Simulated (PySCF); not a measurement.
**NMR shielding calculation, with input and output: C3H13NSi2**

- system: C3H13NSi2, SMILES CC(C)N[SiH2][SiH3]
- method: GIAO PBE0/pcSseg-1 NMR shielding, non-relativistic, gas phase (PySCF 2.14.0)

Some settings of this run were made unusual or wrong on purpose. The geometry comes from this level: GFN2-xTB.

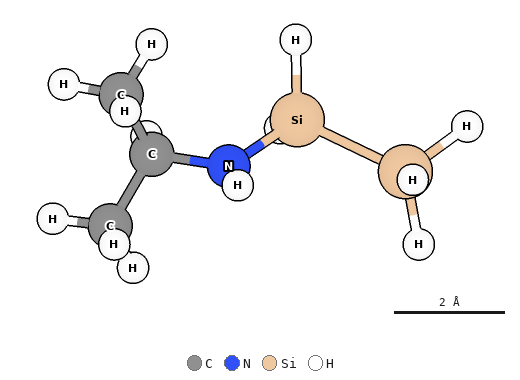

**Figure 1.** The structure (ball-and-stick view, seen on its broad side).

### The input
```
{"job": {"kind": "nmr", "xc": "PBE0", "basis": "pcSseg-1", "pop": false, "scf": {"damp": 2.0, "max_cycle": 75}}, "charge": 0, "multiplicity": 1}
C     -1.670005     1.116664    -1.056719
C     -1.255504    -0.140114    -0.289236
C     -2.226964    -0.425071     0.855448
N      0.089298    -0.032393     0.228037
Si     1.496129    -0.501298    -0.636211
Si     3.268280    -0.263379     0.805151
H     -2.661484     0.993771    -1.485165
H     -1.681937     1.977444    -0.390030
H     -0.962694     1.310215    -1.859527
H     -1.257506    -0.989313    -0.980120
H     -2.246740     0.413312     1.549691
H     -1.912175    -1.314368     1.395748
H     -3.232050    -0.582779     0.473090
H      0.158171     0.708062     0.910790
H      1.696519     0.237979    -1.904579
H      1.216067    -1.882099    -1.059523
H      3.322069     1.036663     1.486170
H      4.534368    -0.385964     0.079116
H      3.316353    -1.268082     1.870407
```

The first line tells a small driver script what to run in PySCF; the rest is the geometry in Å.

Machine: 1 CPU thread, shared host.

Launch command:
```bash
OMP_NUM_THREADS=1 python <driver script> task.json out
```

### The program's output
```
final grid: 138304 points
cycle   1  E = -755.3310405207  dE =  2.567e-01  |g| = 4.565e-01  |ddm| = 3.666e+00
cycle   2  E = -755.3028770060  dE =  2.816e-02  |g| = 5.801e-01  |ddm| = 1.041e+00
cycle   3  E = -755.3810052649  dE = -7.813e-02  |g| = 7.848e-02  |ddm| = 6.796e-01
cycle   4  E = -755.3822534051  dE = -1.248e-03  |g| = 2.520e-02  |ddm| = 9.295e-02
cycle   5  E = -755.3823971345  dE = -1.437e-04  |g| = 4.680e-03  |ddm| = 2.361e-02
cycle   6  E = -755.3824018613  dE = -4.727e-06  |g| = 1.338e-03  |ddm| = 5.976e-03
cycle   7  E = -755.3824022652  dE = -4.039e-07  |g| = 2.783e-04  |ddm| = 1.286e-03
cycle   8  E = -755.3824022819  dE = -1.670e-08  |g| = 7.178e-05  |ddm| = 3.259e-04
cycle   9  E = -755.3824022833  dE = -1.367e-09  |g| = 1.221e-05  |ddm| = 1.067e-04
cycle  10  E = -755.3824022833  dE = -3.683e-11  |g| = 3.019e-06  |ddm| = 2.041e-05
converged SCF energy = -755.3824022833

GIAO shielding tensors (ppm)
atom      isotropic    diamagn.    paramagn.     s11        s22        s33       span
  0 C      159.422     248.180     -88.758    140.752    151.999    185.515     44.763
  1 C      135.143     241.320    -106.178    118.141    127.842    159.445     41.304
  2 C      157.370     246.742     -89.373    137.718    147.927    186.464     48.746
  3 N      223.017     326.205    -103.188    182.154    207.499    279.397     97.243
  4 Si     406.711     881.960    -475.248    361.987    371.961    486.186    124.198
  5 Si     471.266     880.386    -409.121    456.894    471.458    485.444     28.550
  6 H       30.571      29.780       0.791     26.272     27.857     37.584     11.312
  7 H       31.090      31.094      -0.004     28.600     29.100     35.569      6.969
  8 H       30.061      30.978      -0.917     25.612     29.187     35.385      9.773
  9 H       28.926      32.392      -3.466     25.741     28.529     32.507      6.766
 10 H       30.935      30.728       0.207     28.272     29.147     35.386      7.114
 11 H       30.234      30.191       0.044     26.230     28.383     36.090      9.859
 12 H       30.533      29.292       1.241     26.138     27.915     37.545     11.407
 13 H       32.498      37.438      -4.940     23.868     33.492     40.134     16.266
 14 H       26.550      30.397      -3.848     22.312     25.323     32.014      9.701
 15 H       26.856      30.670      -3.814     23.510     25.532     31.527      8.017
 16 H       28.385      29.631      -1.246     24.975     26.786     33.395      8.420
 17 H       28.469      28.462       0.008     25.188     25.719     34.501      9.312
 18 H       28.306      29.188      -0.882     24.969     26.127     33.820      8.851
```

### What the run reported

| quantity | value |
| --- | --- |
| outcome | converged |
| total energy | −755.382402 hartree |
| HOMO | −6.71 eV |
| LUMO | −0.02 eV |
| dipole moment | 1.28 D |
| isotropic shielding, C | 135.1 to 159.4 ppm |
| isotropic shielding, N | 223.0 ppm |
| isotropic shielding, Si | 406.7 to 471.3 ppm |
| isotropic shielding, H | 26.5 to 32.5 ppm |
| wall time | 71 s |
| peak memory | 0.97 GiB |

Some settings of this run were drawn to be unusual or wrong. It converged; results that depend on the unusual settings are not reference values.
